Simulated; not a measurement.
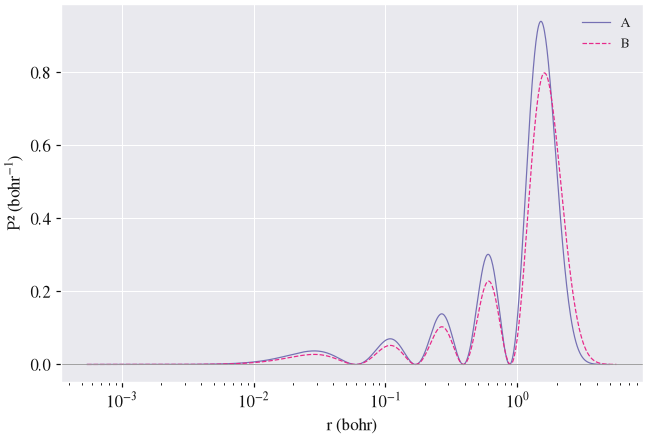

Two charge states of uranium were computed: U³⁺ in [Rn] 5f3; U⁷⁺ in [Xe] 4f14 5d10 6s2 6p5. The calculation used the in-house radial solver at this level: scalar-relativistic Kohn-Sham, LDA (Slater exchange, Perdew-Wang correlation), spin-unpolarised, spherical densities, point nucleus.

The plot shows P² of the 6p orbital in both runs (large components where relativistic).

**Assign A and B.**

A is U⁷⁺ in [Xe] 4f14 5d10 6s2 6p5 (⟨r⟩ = 1.60 bohr, eigenvalue −99.9 eV); B is U³⁺ in [Rn] 5f3 (⟨r⟩ = 1.78 bohr, eigenvalue −45.7 eV). Fewer electrons screen less, so the orbital shrinks.

Timing: of two timed runs behind this, the shorter took 0.16 s of wall time and the longer 0.2 s, on one thread (processor not recorded).
